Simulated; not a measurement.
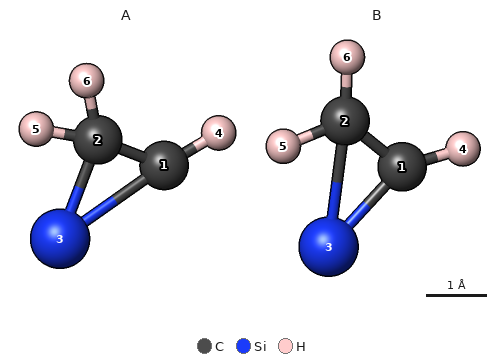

Two geometries of C₂H₃Si (charge +1), drawn at one scale. One is the start of a relaxation, the other its converged end. A ball-and-stick model, seen at a tilt.

Level of theory: RKS PBE-D4/def2-SVP. Set-up: force threshold 0.03 eV/Å; at most 250 steps.

Which geometry has the lower energy?

Answer. Structure B is the relaxed one. It is one of the separated reactants of a reaction. The atom that moves furthest after the best rigid fit is H6 (0.43 Å). By element the largest moves are H 0.43 Å, Si 0.41 Å, C 0.33 Å. Among the contacts that change: C2–Si3 1.792 → 2.195 Å, C1–Si3 2.168 → 1.822 Å, C2–H5 1.060 → 1.147 Å, C2–H6 1.080 → 1.109 Å. Among the angles between lasting bonds that change: H5–C2–H6 67.6° → 109.3°, C1–C2–H5 159.0° → 121.0°, C2–C1–Si3 55.5° → 86.0°. The energy falls by 292.4 kJ/mol in 8 geometry steps. Largest force component: 4.2 eV/Å at the start, 0.023 eV/Å at the end. The run took 7 s on 2 threads of Arm Neoverse V1 (shared host).
